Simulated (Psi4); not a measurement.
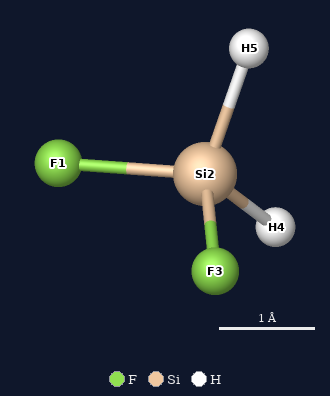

The input geometry (ball-and-stick view, seen at a tilt; atoms are numbered from 1 in the order of the input). Bond lengths as drawn: F–Si 1.60 Å and H–Si 1.47 Å.

## Run report: SiH2F2, frequency calculation

The run: frequency calculation of SiH2F2. Method and program: B3LYP/cc-pVTZ, RKS, dispersion D3(BJ) (Psi4 1.11).

The geometry was optimised with B3LYP/cc-pVTZ.

## Log
```
gradient() will perform analytic gradient computation.

   => Loading Basis Set <=

    Name: CC-PVTZ
    Role: ORBITAL
    Keyword: BASIS

   => B3LYP-D3(BJ): Empirical Dispersion <=

        s6 =       1.000000
        s8 =       1.988900
        a1 =       0.398100
        a2 =       4.421100

         ---------------------------------------------------------
                                   SCF
                              RKS Reference
                        1 Threads,   1525 MiB Core
         ---------------------------------------------------------

  ==> Geometry <==

    Molecular point group: c1
    Full point group: C1

    Geometry (in Angstrom), charge = 0, multiplicity = 1:

       Center              X                  Y                   Z               Mass
    ------------   -----------------  -----------------  -----------------  -----------------
         F           -1.128955359253     0.537385742214     0.545379404443    18.998403162730
         SI          -0.048404359253    -0.005035257786    -0.501867595557    27.976926534650
         F            1.213424640747    -0.528597257786     0.330122404443    18.998403162730
         H           -0.633313359253    -1.143591257786    -1.228159595557     1.007825032230
         H            0.384682640747     1.117697742214    -1.344135595557     1.007825032230

  Running in c1 symmetry.

  Rotational constants: A =      0.80528  B =      0.25365  C =      0.20765 [cm^-1]
  Rotational constants: A =  24141.58986  B =   7604.29664  C =   6225.24169 [MHz]
  Nuclear repulsion =  117.903448590190379

  Charge       = 0
  Multiplicity = 1
  Electrons    = 34
  Nalpha       = 17
  Nbeta        = 17

  ==> Algorithm <==

  SCF Algorithm Type is DF.
  DIIS enabled.
  MOM disabled.
  Fractional occupation disabled.
  Guess Type is SAD.
  Energy threshold   = 1.00e-08
  Density threshold  = 1.00e-08
  Integral threshold = 1.00e-12

  ==> Primary Basis <==

  Basis Set: CC-PVTZ
    Blend: CC-PVTZ
    Number of shells: 44
    Number of basis functions: 122
    Number of Cartesian functions: 139
    Spherical Harmonics?: true
    Max angular momentum: 3

  ==> DFT Potential <==

   => LibXC <=

    Version 7.1.2

   => Composite Functional: B3LYP-D3BJ2B <=

    B3LYP-d3bj2b Hyb-GGA Exchange-Correlation Functional

    Deriv               =              1
    GGA                 =           TRUE
    Meta                =          FALSE

    Exchange Hybrid     =           TRUE
    MP2 Hybrid          =          FALSE

   => Exchange Functionals <=

    0.0800   Slater exchange
    0.7200         Becke 88

   => Exact (HF) Exchange <=

    0.2000               HF

   => Correlation Functionals <=

    0.1900   Vosko, Wilk & Nusair (VWN5_RPA)
    0.8100   Lee, Yang & Parr

   => LibXC Density Thresholds  <==

    XC_HYB_GGA_XC_B3LYP:  1.00E-15

   => Molecular Quadrature <=

    Radial Scheme          =       TREUTLER
    Pruning Scheme         =           NONE
    Nuclear Scheme         =       TREUTLER

    Blocking Scheme        =         OCTREE
    BS radius alpha        =              1
    Pruning alpha          =              1
    Radial Points          =             75
    Spherical Points       =            302
    Total Points           =         109179
    Total Blocks           =            864
    Max Points             =            256
    Max Functions          =            122
    Weights Tolerance      =       1.00E-15

   => Loading Basis Set <=

    Name: (CC-PVTZ AUX)
    Role: JKFIT
    Keyword: DF_BASIS_SCF

  ==> Integral Setup <==

  DFHelper Memory: AOs need 0.041 GiB; user supplied 0.812 GiB.
  SCF_SUBTYPE=INCORE selected. In-core MEM_DF algorithm will be used.
  Using in-core AOs.

  ==> MemDFJK: Density-Fitted J/K Matrices <==

    J tasked:                   Yes
    K tasked:                   Yes
    wK tasked:                   No
    Memory [MiB]:               831
    Algorithm:                 Core
    Schwarz Cutoff:           1E-12
    Mask sparsity (%):       0.9675
    Fitting Condition:        1E-10

   => Auxiliary Basis Set <=

  Basis Set: (CC-PVTZ AUX)
    Blend: CC-PVTZ-JKFIT
    Number of shells: 107
    Number of basis functions: 339
    Number of Cartesian functions: 407
    Spherical Harmonics?: true
    Max angular momentum: 4

  Cached 100.0% of DFT collocation blocks in 0.305 [GiB].

  Minimum eigenvalue in the overlap matrix is 2.5757826352E-03.
  Reciprocal condition number of the overlap matrix is 5.4190959369E-04.
    Using symmetric orthogonalization.

  ==> Pre-Iterations <==

  SCF Guess: Superposition of Atomic Densities via on-the-fly atomic UHF (no occupation information).

   -------------------------
    Irrep   Nso     Nmo
   -------------------------
     A        122     122
   -------------------------
    Total     122     122
   -------------------------

  ==> Iterations <==

                           Total Energy        Delta E     RMS |[F,P]|

   @DF-RKS iter SAD:  -490.12133981032537   -4.90121e+02   0.00000e+00
   @DF-RKS iter   1:  -490.52785719361145   -4.06517e-01   4.68597e-03 ADIIS/DIIS
   @DF-RKS iter   2:  -490.41214101984031    1.15716e-01   7.11085e-03 ADIIS/DIIS
   @DF-RKS iter   3:  -490.61837991278793   -2.06239e-01   5.53775e-04 ADIIS/DIIS
   @DF-RKS iter   4:  -490.61994531290605   -1.56540e-03   6.51880e-05 DIIS
   @DF-RKS iter   5:  -490.61996784242058   -2.25295e-05   1.49004e-05 DIIS
   @DF-RKS iter   6:  -490.61996914139843   -1.29898e-06   1.28227e-06 DIIS
   @DF-RKS iter   7:  -490.61996915063344   -9.23501e-09   2.24835e-07 DIIS
   @DF-RKS iter   8:  -490.61996915087514   -2.41698e-10   4.32114e-08 DIIS
   @DF-RKS iter   9:  -490.61996915088167   -6.53699e-12   2.15093e-08 DIIS
   @DF-RKS iter  10:  -490.61996915088321   -1.53477e-12   3.86223e-09 DIIS
  Energy and wave function converged.

  ==> Post-Iterations <==

   Electrons on quadrature grid:
      Ntotal   =   33.9999745320 ; deviation = -2.547e-05

    Orbital Energies [Eh]
    ---------------------

    Doubly Occupied:

       1A    -66.213091     2A    -24.688400     3A    -24.688375
       4A     -5.351279     5A     -3.711993     6A     -3.710313
       7A     -3.707804     8A     -1.212138     9A     -1.194982
      10A     -0.586722    11A     -0.504163    12A     -0.485637
      13A     -0.480924    14A     -0.443570    15A     -0.432225
      16A     -0.424085    17A     -0.356846

    Virtual:

      18A      0.005892    19A      0.017333    20A      0.059331
      21A      0.103272    22A      0.151631    23A      0.171884
      24A      0.240540    25A      0.253552    26A      0.264519
      27A      0.292309    28A      0.304746    29A      0.342897
      30A      0.439317    31A      0.488141    32A      0.522562
      33A      0.676496    34A      0.704485    35A      0.715415
      36A      0.766542    37A      0.786212    38A      0.828047
      39A      0.871033    40A      0.880725    41A      0.891929
      42A      0.913005    43A      0.956850    44A      0.991782
      45A      1.017302    46A      1.031580    47A      1.051827
      48A      1.183686    49A      1.209085    50A      1.219236
      51A      1.271373    52A      1.328143    53A      1.355199
      54A      1.415976    55A      1.448148    56A      1.506259
      57A      1.586575    58A      1.653802    59A      2.016860
      60A      2.030587    61A      2.046397    62A      2.102144
      63A      2.251811    64A      2.362903    65A      2.402530
      66A      2.419309    67A      2.477321    68A      2.480935
      69A      2.545719    70A      2.627955    71A      2.730862
      72A      2.839084    73A      2.841820    74A      3.255979
      75A      3.273008    76A      3.293294    77A      3.378801
      78A      3.474932    79A      3.550001    80A      3.625466
      81A      3.636484    82A      3.707372    83A      3.860713
      84A      3.952446    85A      3.990979    86A      3.992057
      87A      4.050415    88A      4.134048    89A      4.600909
      90A      4.631681    91A      4.639053    92A      4.646043
      93A      4.708956    94A      4.884164    95A      5.170998
      96A      5.374078    97A      6.828273    98A      6.835960
      99A      6.846719   100A      6.848880   101A      6.850724
     102A      6.853762   103A      6.871127   104A      6.886689
     105A      6.889978   106A      6.897623   107A      6.900426
     108A      6.914654   109A      6.944559   110A      6.954543
     111A      8.272777   112A      8.274272   113A      8.296039
     114A      8.348369   115A      8.576582   116A      8.576773
     117A      8.582625   118A      8.607274   119A      8.702290
     120A      8.715891   121A     10.860006   122A     10.956536

    Final Occupation by Irrep:
              A
    DOCC [    17 ]
    NA   [    17 ]
    NB   [    17 ]

  @DF-RKS Final Energy:  -490.61996915088321

   => Energetics <=

    Nuclear Repulsion Energy =            117.9034485901903793
    One-Electron Energy =                -916.0177072883766414
    Two-Electron Energy =                 341.9646935492203284
    DFT Exchange-Correlation Energy =     -34.4667799890062412
    Empirical Dispersion Energy =          -0.0036240129110398
    VV10 Nonlocal Energy =                  0.0000000000000000
    Total Energy =                       -490.6199691508832075

Computation Completed

Properties will be evaluated at   0.000000,   0.000000,   0.000000 [a0]

Properties computed using the SCF density matrix

 Multipole Moments:

 ------------------------------------------------------------------------------------
     Multipole            Electronic (a.u.)      Nuclear  (a.u.)        Total (a.u.)
 ------------------------------------------------------------------------------------

 L = 1.  Multiply by 2.5417464519 to convert [e a0] to [Debye]
 Dipole X            :          0.2564083           -0.3138234           -0.0574151
 Dipole Y            :          0.0264828           -0.0326748           -0.0061920
 Dipole Z            :          2.6520323           -3.2482980           -0.5962656
 Magnitude           :                                                    0.5990555

 ------------------------------------------------------------------------------------

	total time  =          4 seconds =       0.07 minutes

         ------------------------------------------------------------
                                   SCF GRAD
         ------------------------------------------------------------

  ==> Geometry <==

    Molecular point group: c1
    Full point group: C1

    Geometry (in Angstrom), charge = 0, multiplicity = 1:

       Center              X                  Y                   Z               Mass
    ------------   -----------------  -----------------  -----------------  -----------------
         F           -1.128955359253     0.537385742214     0.545379404443    18.998403162730
         SI          -0.048404359253    -0.005035257786    -0.501867595557    27.976926534650
         F            1.213424640747    -0.528597257786     0.330122404443    18.998403162730
         H           -0.633313359253    -1.143591257786    -1.228159595557     1.007825032230
         H            0.384682640747     1.117697742214    -1.344135595557     1.007825032230

  Nuclear repulsion =  117.903448590190379

  ==> Basis Set <==

  Basis Set: CC-PVTZ
    Blend: CC-PVTZ
    Number of shells: 44
    Number of basis functions: 122
    Number of Cartesian functions: 139
    Spherical Harmonics?: true
    Max angular momentum: 3

  ==> DFJKGrad: Density-Fitted SCF Gradients <==

    Gradient:                    1
    J tasked:                  Yes
    K tasked:                  Yes
    wK tasked:                  No
    Integrals threads:           1
    Memory [MiB]:             1144
    Schwarz Cutoff:          1E-12
    Fitting Condition:       1E-10

   => Auxiliary Basis Set <=

  Basis Set: (CC-PVTZ AUX)
    Blend: CC-PVTZ-JKFIT
    Number of shells: 107
    Number of basis functions: 339
    Number of Cartesian functions: 407
    Spherical Harmonics?: true
    Max angular momentum: 4

  ==> DFT Potential <==

   => LibXC <=

    Version 7.1.2

   => Composite Functional: B3LYP-D3BJ2B <=

    B3LYP-d3bj2b Hyb-GGA Exchange-Correlation Functional

    Deriv               =              1
    GGA                 =           TRUE
    Meta                =          FALSE

    Exchange Hybrid     =           TRUE
    MP2 Hybrid          =          FALSE

   => Exchange Functionals <=

    0.0800   Slater exchange
    0.7200         Becke 88

   => Exact (HF) Exchange <=

    0.2000               HF

   => Correlation Functionals <=

    0.1900   Vosko, Wilk & Nusair (VWN5_RPA)
    0.8100   Lee, Yang & Parr

   => LibXC Density Thresholds  <==

    XC_HYB_GGA_XC_B3LYP:  1.00E-15

   => Molecular Quadrature <=

    Radial Scheme          =       TREUTLER
    Pruning Scheme         =           NONE
    Nuclear Scheme         =       TREUTLER

    Blocking Scheme        =         OCTREE
    BS radius alpha        =              1
    Pruning alpha          =              1
    Radial Points          =             75
    Spherical Points       =            302
    Total Points           =         109179
    Total Blocks           =            864
    Max Points             =            256
    Max Functions          =            122
    Weights Tolerance      =       1.00E-15

  -Total Gradient:
     Atom            X                  Y                   Z
    ------   -----------------  -----------------  -----------------
       1        0.000398108101    -0.000077933740     0.000079515903
       2        0.000220450698     0.000586318826    -0.000771357797
       3       -0.000304603913     0.000228204873     0.000161109154
       4       -0.000041059846    -0.000127413501     0.000248172898
       5       -0.000214047067    -0.000612696876     0.000935895704

	total time  =          2 seconds =       0.03 minutes
```

## Standard output
```
---------------------
  #    meV     cm^-1
---------------------
  0    1.9i     15.2i
  1    1.6i     12.6i
  2    1.4i     11.7i
  3    0.2i      2.0i
  4    0.3       2.4
  5    1.1       9.3
  6   39.5     318.5
  7   88.0     709.9
  8   90.3     728.0
  9  105.9     853.9
 10  110.9     894.7
 11  120.4     971.4
 12  121.4     979.0
 13  283.4    2285.5
 14  285.0    2298.7
---------------------
Zero-point energy: 0.623 eV
```

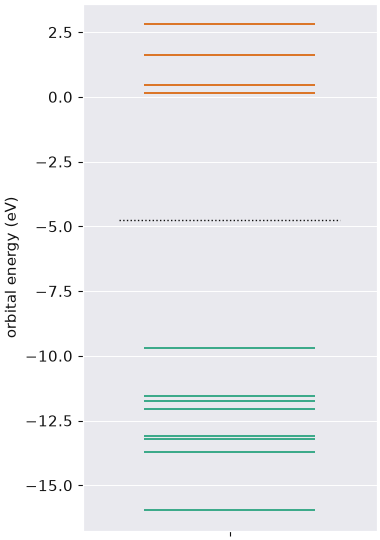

Orbital energies near the frontier; the dotted line parts filled from empty levels, and levels within 0.02 eV of each other stand side by side. Highest filled −9.70 eV, lowest empty 0.16 eV, 9.86 eV apart.

This output came from the following input.

## Input file (run_ase.py)
```python
import numpy as np
from ase.calculators.psi4 import Psi4
from ase import Atoms
from ase.vibrations import Vibrations

mol = Atoms(['F', 'Si', 'F', 'H', 'H'], positions=[
    [-1.086408, 0.541838, 0.986443],
    [-0.005857, -0.000583, -0.060804],
    [1.255972, -0.524145, 0.771186],
    [-0.590766, -1.139139, -0.787096],
    [0.427230, 1.122150, -0.908072],
])
calc = Psi4(atoms=mol, method='b3lyp-d3bj', basis='cc-pVTZ', memory='1600MB', num_threads=1, charge=0, multiplicity=1, label='f2h2si', reference='rks')
mol.calc = calc

vib = Vibrations(mol, delta=0.005)
vib.run()
vib.summary()
```

Run as:
```bash
python run_ase.py
```

## Results in brief

- outcome: converged
- total energy: −490.619974 hartree
- dispersion energy: −0.003624 hartree
- basis functions: 122
- HOMO: −9.70 eV
- LUMO: 0.16 eV
- dipole moment: 1.52 D
- hardware: 1 thread of INTEL XEON PLATINUM @ 2.10GHz (Emerald Rapids), 24 GiB of memory available, shared host
- wall time: 3 min
- peak memory: 1.2 GiB
